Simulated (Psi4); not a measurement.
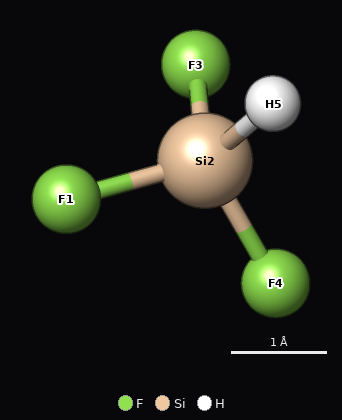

**Figure 1.** The structure as given in the input (ball-and-stick view, seen at a tilt; atoms are numbered from 1 in the order of the input). Bond lengths as drawn: F–Si 1.57 Å and H–Si 1.46 Å.

Single-point calculation of SiHF$_{3}$

- system: SiHF$_{3}$, multiplicity 3, SMILES F[SiH](F)F
- method: B2PLYP/6-311+G**, UKS (Psi4 1.11)

The geometry is that of the parent species in another charge or spin state. The geometry comes from this level: PBE0-D4/def2-TZVP.

## Input file (calc.inp)
```
memory 1600 mb

molecule m {
  0 3
  F     -0.84489655    -0.15533549     2.81814857
  Si     0.07691185     0.00321253    -0.00340151
  F     -1.12835547     2.42149506    -1.24192801
  F     -0.93711519    -2.38729101    -1.44979788
  H      2.83345535     0.11791891    -0.12302117
  units au
  symmetry c1
}

set reference uks
set puream true
set scf_type df
set dft_radial_points 99
set dft_spherical_points 590
set num_frozen_docc 8
set maxiter 100

E = energy("b2plyp/6-311+G**")
print_variables()
```

Run on 1 thread of Intel Xeon (Sapphire Rapids), 16 GiB of memory available, shared host.

Launch command:
```bash
psi4 -n 1 calc.inp calc.out
```

## Log
```
Psi4 1.11 release

   => Loading Basis Set <=

    Name: 6-311+G**
    Role: ORBITAL
    Keyword: BASIS

         ---------------------------------------------------------
                                   SCF
                              UKS Reference
                        1 Threads,   1525 MiB Core
         ---------------------------------------------------------

  ==> Geometry <==

    Molecular point group: c1
    Full point group: C1

    Geometry (in Bohr), charge = 0, multiplicity = 3:

       Center              X                  Y                   Z               Mass
    ------------   -----------------  -----------------  -----------------  -----------------
         F           -0.260051609579    -0.130997428409     2.792762638130    18.998403162730
         SI           0.661756790421     0.027550591591    -0.028787441870    27.976926534650
         F           -0.543510529579     2.445833121591    -1.267313941870    18.998403162730
         F           -0.352270249579    -2.362952948409    -1.475183811870    18.998403162730
         H            3.418300290421     0.142256971591    -0.148407101870     1.007825032230

  Running in c1 symmetry.

  Rotational constants: A =      0.23792  B =      0.23791  C =      0.13655 [cm^-1]
  Rotational constants: A =   7132.64485  B =   7132.23786  C =   4093.74178 [MHz]
  Nuclear repulsion =  188.407850502799874

  Charge       = 0
  Multiplicity = 3
  Electrons    = 42
  Nalpha       = 22
  Nbeta        = 20

  ==> Algorithm <==

  SCF Algorithm Type is DF.
  DIIS enabled.
  MOM disabled.
  Fractional occupation disabled.
  Guess Type is SAD.
  Energy threshold   = 1.00e-06
  Density threshold  = 1.00e-06
  Integral threshold = 1.00e-12

  ==> Primary Basis <==

  Basis Set: 6-311+G**
    Blend: 6-311+G**
    Number of shells: 48
    Number of basis functions: 102
    Number of Cartesian functions: 106
    Spherical Harmonics?: true
    Max angular momentum: 2

  ==> DFT Potential <==

   => LibXC <=

    Version 7.1.2

   => Composite Functional: B2PLYP <=

    B2PLYP Double Hybrid Exchange-Correlation Functional

    Deriv               =              1
    GGA                 =           TRUE
    Meta                =          FALSE

    Exchange Hybrid     =           TRUE
    MP2 Hybrid          =           TRUE

   => Exchange Functionals <=

    0.4700     XC_GGA_X_B88

   => Exact (HF) Exchange <=

    0.5300               HF

   => Correlation Functionals <=

    0.7300     XC_GGA_C_LYP

   => MP2 Correlation <=

    0.2700       MP2

   => LibXC Density Thresholds  <==

    XC_GGA_C_LYP:  1.00E-14
    XC_GGA_X_B88:  1.00E-15

   => Molecular Quadrature <=

    Radial Scheme          =       TREUTLER
    Pruning Scheme         =           NONE
    Nuclear Scheme         =       TREUTLER

    Blocking Scheme        =         OCTREE
    BS radius alpha        =              1
    Pruning alpha          =              1
    Radial Points          =             99
    Spherical Points       =            590
    Total Points           =         283224
    Total Blocks           =           2125
    Max Points             =            256
    Max Functions          =             99
    Weights Tolerance      =       1.00E-15

   => Loading Basis Set <=

    Name: (6-311+G** AUX)
    Role: JKFIT
    Keyword: DF_BASIS_SCF

  ==> Integral Setup <==

  DFHelper Memory: AOs need 0.041 GiB; user supplied 0.519 GiB.
  SCF_SUBTYPE=INCORE selected. In-core MEM_DF algorithm will be used.
  Using in-core AOs.

  ==> MemDFJK: Density-Fitted J/K Matrices <==

    J tasked:                   Yes
    K tasked:                   Yes
    wK tasked:                   No
    Memory [MiB]:               531
    Algorithm:                 Core
    Schwarz Cutoff:           1E-12
    Mask sparsity (%):       2.7297
    Fitting Condition:        1E-10

   => Auxiliary Basis Set <=

  Basis Set: (6-311+G** AUX)
    Blend: HEAVY-AUG-CC-PVTZ-JKFIT
    Number of shells: 142
    Number of basis functions: 488
    Number of Cartesian functions: 608
    Spherical Harmonics?: true
    Max angular momentum: 4

  Cached 100.0% of DFT collocation blocks in 0.598 [GiB].

  Minimum eigenvalue in the overlap matrix is 9.3750042212E-04.
  Reciprocal condition number of the overlap matrix is 1.4138313714E-04.
    Using symmetric orthogonalization.

  ==> Pre-Iterations <==

  SCF Guess: Superposition of Atomic Densities via on-the-fly atomic UHF (no occupation information).

   -------------------------
    Irrep   Nso     Nmo
   -------------------------
     A        102     102
   -------------------------
    Total     102     102
   -------------------------

  ==> Iterations <==

                           Total Energy        Delta E     RMS |[F,P]|

   @DF-UKS iter SAD:  -588.69312130422543   -5.88693e+02   0.00000e+00
   @DF-UKS iter   1:  -588.80823826184178   -1.15117e-01   6.46774e-03 ADIIS/DIIS
   @DF-UKS iter   2:  -588.67904108689072    1.29197e-01   9.10354e-03 ADIIS/DIIS
   @DF-UKS iter   3:  -588.97382326365562   -2.94782e-01   5.10626e-04 ADIIS/DIIS
   @DF-UKS iter   4:  -588.97769772809943   -3.87446e-03   2.28926e-04 ADIIS/DIIS
   @DF-UKS iter   5:  -588.98022612614216   -2.52840e-03   1.48818e-04 ADIIS/DIIS
   @DF-UKS iter   6:  -588.98225343612717   -2.02731e-03   8.89225e-05 DIIS
   @DF-UKS iter   7:  -588.98312298882809   -8.69553e-04   5.10957e-05 DIIS
   @DF-UKS iter   8:  -588.98325472654722   -1.31738e-04   2.85324e-05 DIIS
   @DF-UKS iter   9:  -588.98329633167691   -4.16051e-05   1.28860e-05 DIIS
   @DF-UKS iter  10:  -588.98332037812133   -2.40464e-05   6.29636e-06 DIIS
   @DF-UKS iter  11:  -588.98332418759389   -3.80947e-06   2.21693e-06 DIIS
   @DF-UKS iter  12:  -588.98332465865042   -4.71057e-07   7.25328e-07 DIIS
  Energy and wave function converged.

  ==> Post-Iterations <==

   Electrons on quadrature grid:
      Nalpha   =   22.0000005514 ; deviation = 5.514e-07
      Nbeta    =   20.0000005223 ; deviation = 5.223e-07
      Ntotal   =   42.0000010737 ; deviation = 1.074e-06

   @Spin Contamination Metric:   3.785576532E-03
   @S^2 Expected:                2.000000000E+00
   @S^2 Observed:                2.003785577E+00
   @S   Expected:                1.000000000E+00
   @S   Observed:                1.000000000E+00

    Orbital Energies [Eh]
    ---------------------

    Alpha Occupied:

       1A    -67.386309     2A    -25.423692     3A    -25.423659
       4A    -25.423430     5A     -5.792118     6A     -4.049208
       7A     -4.042446     8A     -4.042441     9A     -1.458934
      10A     -1.431059    11A     -1.430910    12A     -0.786933
      13A     -0.686297    14A     -0.670678    15A     -0.670593
      16A     -0.614380    17A     -0.614308    18A     -0.599882
      19A     -0.587918    20A     -0.587822    21A     -0.567267
      22A     -0.115097

    Alpha Virtual:

      23A      0.011038    24A      0.011041    25A      0.012236
      26A      0.060518    27A      0.075495    28A      0.075498
      29A      0.159310    30A      0.231997    31A      0.232001
      32A      0.237248    33A      0.239915    34A      0.239947
      35A      0.274162    36A      0.309274    37A      0.309298
      38A      0.328156    39A      0.338267    40A      0.340684
      41A      0.340701    42A      0.370420    43A      0.435534
      44A      0.435562    45A      0.443127    46A      0.588643
      47A      0.631579    48A      0.631623    49A      0.826307
      50A      1.011138    51A      1.011160    52A      1.196874
      53A      1.196915    54A      1.231217    55A      1.322518
      56A      1.322573    57A      1.387427    58A      1.390784
      59A      1.390787    60A      1.452330    61A      1.464793
      62A      1.464825    63A      1.495353    64A      1.519149
      65A      1.519170    66A      1.975599    67A      2.013332
      68A      2.013413    69A      2.047928    70A      2.554633
      71A      3.850757    72A      3.882229    73A      3.882367
      74A      3.883592    75A      3.895029    76A      3.895104
      77A      3.901114    78A      3.907515    79A      3.907532
      80A      4.003058    81A      4.049665    82A      4.049733
      83A      4.140351    84A      4.395344    85A      4.395381
      86A      5.864186    87A      6.439073    88A      6.439076
      89A      6.508043    90A      6.508454    91A      6.508526
      92A      6.524680    93A      6.579969    94A      6.588137
      95A      6.588200    96A     11.689294    97A     11.731800
      98A     11.731908    99A     67.508132   100A     67.508292
     101A     67.519595   102A    142.214876

    Beta Occupied:

       1A    -67.379929     2A    -25.417571     3A    -25.417534
       4A    -25.417279     5A     -5.782448     6A     -4.038100
       7A     -4.038093     8A     -4.036249     9A     -1.441727
      10A     -1.413634    11A     -1.413432    12A     -0.725721
      13A     -0.651007    14A     -0.650954    15A     -0.625174
      16A     -0.597819    17A     -0.597792    18A     -0.574736
      19A     -0.574570    20A     -0.562670

    Beta Virtual:

      21A     -0.296505    22A      0.021239    23A      0.023401
      24A      0.023431    25A      0.037056    26A      0.091664
      27A      0.091733    28A      0.137309    29A      0.169821
      30A      0.232730    31A      0.232756    32A      0.242222
      33A      0.242260    34A      0.260901    35A      0.288470
      36A      0.323218    37A      0.323286    38A      0.325929
      39A      0.346411    40A      0.346422    41A      0.366530
      42A      0.380945    43A      0.435915    44A      0.435952
      45A      0.477240    46A      0.601336    47A      0.653092
      48A      0.653119    49A      0.906726    50A      1.025310
      51A      1.025340    52A      1.221687    53A      1.221817
      54A      1.241789    55A      1.348041    56A      1.348127
      57A      1.389030    58A      1.395672    59A      1.395675
      60A      1.457263    61A      1.470548    62A      1.470591
      63A      1.507034    64A      1.586754    65A      1.586756
      66A      2.022836    67A      2.022944    68A      2.052281
      69A      2.093650    70A      2.680300    71A      3.860703
      72A      3.887433    73A      3.887578    74A      3.889192
      75A      3.902606    76A      3.902693    77A      3.909443
      78A      3.921725    79A      3.921759    80A      4.015562
      81A      4.060088    82A      4.060161    83A      4.153803
      84A      4.407221    85A      4.407285    86A      5.878166
      87A      6.443897    88A      6.443909    89A      6.517181
      90A      6.521528    91A      6.521624    92A      6.527726
      93A      6.592379    94A      6.594569    95A      6.594661
      96A     11.701004    97A     11.734898    98A     11.735009
      99A     67.512963   100A     67.513140   101A     67.524433
     102A    142.221792

    Final Occupation by Irrep:
              A
    DOCC [    20 ]
    SOCC [     2 ]
    NA   [    22 ]
    NB   [    20 ]

  @DF-UKS Final Energy:  -588.98332465865042

   => Energetics <=

    Nuclear Repulsion Energy =            188.4078505027998744
    One-Electron Energy =               -1192.9198063080516476
    Two-Electron Energy =                 440.7732030771770724
    DFT Exchange-Correlation Energy =     -25.2445719305756988
    Empirical Dispersion Energy =           0.0000000000000000
    VV10 Nonlocal Energy =                  0.0000000000000000
    Total Energy =                       -588.9833246586504174

  UHF NO Occupations:
  HONO-2 :   20  A 1.9989394
  HONO-1 :   21  A 1.0000000
  HONO-0 :   22  A 1.0000000
  LUNO+0 :   23  A 0.0010606
  LUNO+1 :   24  A 0.0003487
  LUNO+2 :   25  A 0.0003462
  LUNO+3 :   26  A 0.0000421

Computation Completed

Properties will be evaluated at   0.000000,   0.000000,   0.000000 [a0]

Properties computed using the SCF density matrix

 Multipole Moments:

 ------------------------------------------------------------------------------------
     Multipole            Electronic (a.u.)      Nuclear  (a.u.)        Total (a.u.)
 ------------------------------------------------------------------------------------

 L = 1.  Multiply by 2.5417464519 to convert [e a0] to [Debye]
 Dipole X            :         -2.1553134            2.2804039            0.1250904
 Dipole Y            :         -0.0897939            0.0949100            0.0051161
 Dipole Z            :          0.0920367           -0.0990473           -0.0070107
 Magnitude           :                                                    0.1253912

 ------------------------------------------------------------------------------------

	total time  =         13 seconds =       0.22 minutes

   => Loading Basis Set <=

    Name: (6-311+G** AUX)
    Role: RIFIT
    Keyword: DF_BASIS_MP2

	 --------------------------------------------------------
	                          DF-MP2
	      2nd-Order Density-Fitted Moller-Plesset Theory
	              UMP2 Wavefunction,   1 Threads

	 --------------------------------------------------------

	 --------------------------------------------------------
	                 NBF =   102, NAUX =   495
	 --------------------------------------------------------
	   CLASS    FOCC     OCC    AOCC    AVIR     VIR    FVIR
	   ALPHA       8      22      14      80      80       0
	    BETA       8      20      12      82      82       0
	 --------------------------------------------------------

	-----------------------------------------------------------
	 ==================> DF-MP2 Energies <====================
	-----------------------------------------------------------
	 Reference Energy          =    -588.9833246586504174 [Eh]
	 Singles Energy            =      -0.0000000000000000 [Eh]
	 Same-Spin Energy          =      -0.2479871354856814 [Eh]
	 Opposite-Spin Energy      =      -0.6246060146611792 [Eh]
	 Correlation Energy        =      -0.8725931501468606 [Eh]
	 Total Energy              =    -589.8559178087972441 [Eh]
	-----------------------------------------------------------
	 ================> DF-SCS-MP2 Energies <==================
	-----------------------------------------------------------
	 SCS Same-Spin Scale       =       0.3333333333333333 [-]
	 SCS Opposite-Spin Scale   =       1.2000000000000000 [-]
	 SCS Same-Spin Energy      =      -0.0826623784952271 [Eh]
	 SCS Opposite-Spin Energy  =      -0.7495272175934150 [Eh]
	 SCS Correlation Energy    =      -0.8321895960886422 [Eh]
	 SCS Total Energy          =    -589.8155142547390142 [Eh]
	-----------------------------------------------------------

    B2PLYP Energy Summary
    ---------------------
    DFT Reference Energy                  =  -588.9833246586504174
    Scaled MP2 Correlation                =    -0.2356001505396524
    @Final double-hybrid DFT total energy =  -589.2189248091900708

	total time  =          0 seconds =       0.00 minutes

  Variable Map:
  ----------------------------------------------------------------------------
  "B2PLYP DOUBLE-HYBRID CORRECTION ENERGY" =>      -0.235600150540
  "B2PLYP TOTAL ENERGY"                    =>    -589.218924809190
  "CURRENT ENERGY"                         =>    -589.218924809190
  "CURRENT REFERENCE ENERGY"               =>    -588.983324658650
  "DD SOLVATION ENERGY"                    =>       0.000000000000
  "DFT FUNCTIONAL TOTAL ENERGY"            =>    -588.983324658650
  "DFT TOTAL ENERGY"                       =>    -589.218924809190
  "DFT VV10 ENERGY"                        =>       0.000000000000
  "DFT XC ENERGY"                          =>     -25.244571930576
  "DOUBLE-HYBRID CORRECTION ENERGY"        =>      -0.235600150540
  "GRID ELECTRONS ALPHA"                   =>      22.000000551424
  "GRID ELECTRONS BETA"                    =>      20.000000522290
  "GRID ELECTRONS TOTAL"                   =>      42.000001073714
  "NUCLEAR REPULSION ENERGY"               =>     188.407850502800
  "ONE-ELECTRON ENERGY"                    =>   -1192.919806308052
  "PCM POLARIZATION ENERGY"                =>       0.000000000000
  "PE ENERGY"                              =>       0.000000000000
  "SCF ITERATION ENERGY"                   =>    -588.983324658650
  "SCF ITERATIONS"                         =>      12.000000000000
  "SCF TOTAL ENERGY"                       =>    -588.983324658650
  "TWO-ELECTRON ENERGY"                    =>     440.773203077177
  "XC GRID RADIAL POINTS"                  =>      99.000000000000
  "XC GRID SPHERICAL POINTS"               =>     590.000000000000
  "XC GRID TOTAL POINTS"                   =>  283224.000000000000

  Array Variable Map:
  ----------------------------------------------------------------------------
  "CURRENT DIPOLE"                         =>       0.125090448177 ... -0.007010677202 1 by 3
  "SCF DIPOLE"                             =>       0.125090448177 ... -0.007010677202 1 by 3
  "SCF TOTAL ENERGIES"                     =>    -588.693121304225 ... -588.983324658650 1 by 13

    Psi4 run time: 0:00:13.59
```

## Results in brief

```csv
quantity,value
outcome,converged
total energy,−589.218925 hartree
SCF energy,−588.983325 hartree
basis functions,102
⟨S²⟩,2.004
wall time,15 s
peak memory,0.88 GiB
```
